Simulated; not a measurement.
# Layer-resolved density of states of F/Pd(111)

The density of states of F/Pd(111), projected onto the atoms of each layer (PBE, 6 × 6 k-points in the plane). Symbols along the top name the layers, the dashed line is the Fermi level. The brightest or darkest 1 % of values share one colour.

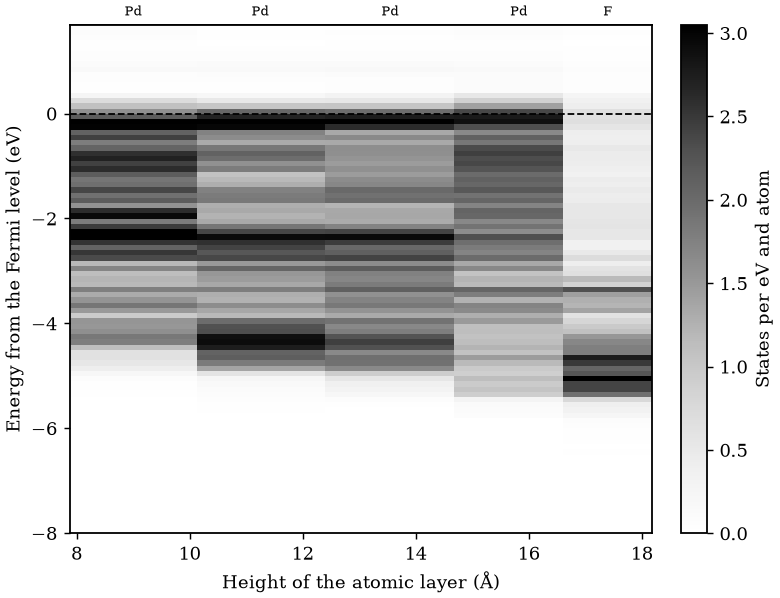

The filled F states in this window gather around −5.0 eV: 49 % of them lie within 0.75 eV of it. Within 1 eV of the Fermi level the Pd layers at 9.0 and 15.8 Å have the most states, 1.45 per eV and atom, and the F layer at 17.4 Å the fewest, 0.35. There is one F atom to 13.1 Å² of surface. F sits on the upper face alone, in fcc hollows; whether it would rather sit elsewhere isn't told here. The lower face is bare. Only some of the empty bands were computed, so the map stops below the last of them and may lack states near its top.

Cost of the run (relaxation of atoms and DOS, PBE, Pd8F, 18 atoms, k-mesh 6×6×1, cutoff 420 eV): 7.6 min of wall time on 4 threads of Arm Neoverse V1, shared host.
